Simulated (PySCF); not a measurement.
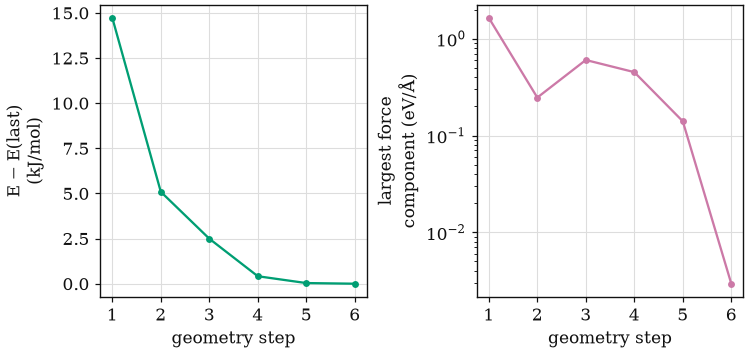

History of a geometry optimisation. The start has point group C2v.

Cl3Os molecule (charge +1); PySCF, RKS-based PBE0, Os def2-SVP with ECP60, Cl def2-SVP; non-relativistic Hamiltonian with scalar-relativistic core potentials; density fitting.

How did it end, and what did it gain?

The optimisation met its thresholds at geometry 6, counting the start as the first. The energy fell by about 15 kJ/mol from the first step to the last. The largest force component goes from about 1.6 eV/Å at the start to 2.9 × 10⁻³ eV/Å at the end.

The PySCF run behind this (4 atoms in its input) took 5.4 s (wall time) on 4 threads (processor not recorded).
